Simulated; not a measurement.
# A look at 43SiO₂–29B₂O₃–14K₂O–14Al₂O₃ (mol %) glass

A 43SiO₂–29B₂O₃–14K₂O–14Al₂O₃ (mol %) glass at 2.36 g/cm³. 81 atoms were melted at 3000 K with Guillot and Sator's pair potential (2007) with the boron terms of Wang and co-workers (2018) and cooled to 300 K at 10 K/ps; the structure is a snapshot at 300 K. The frame is the periodic cell; solids at its faces reach over the edge.

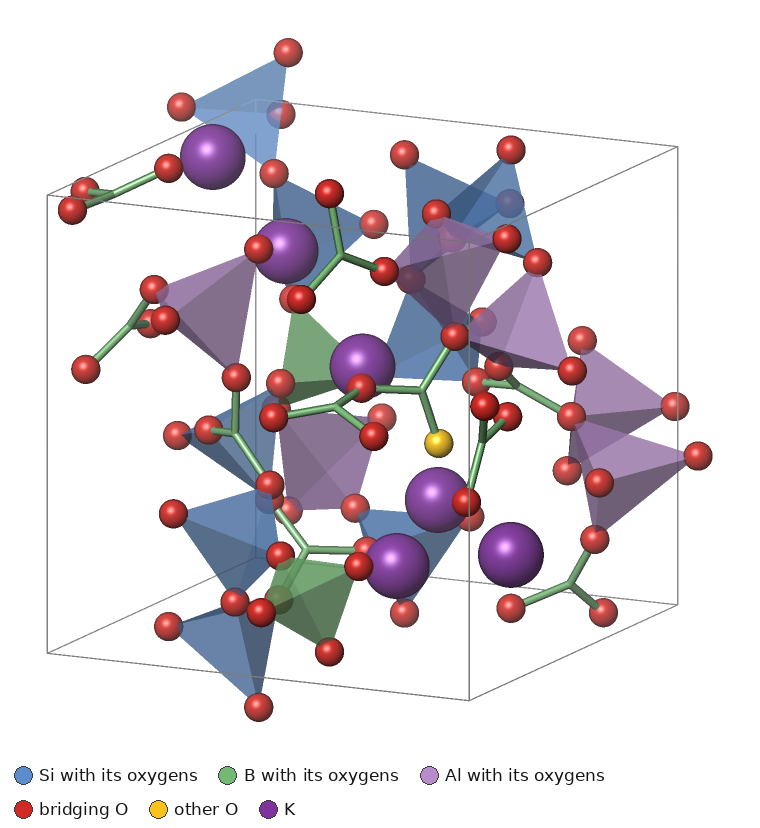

Each solid has a Si or B or Al atom inside and that atom's oxygens at its corners; atoms with fewer than four oxygens are drawn with sticks. 47 of the 48 oxygens (red) bridge: they belong to two or more such atoms. The other 1 (yellow) don't. Neighbouring groups share one corner each, never an edge.

Unless a measurement is named, the values are calculated.

Run time: 13 s on 4 threads of Arm Neoverse V1, shared host (SCF, PBE, K2Al2Si3B4O16, 81 atoms, k-mesh 1×1×1, cutoff 420 eV).
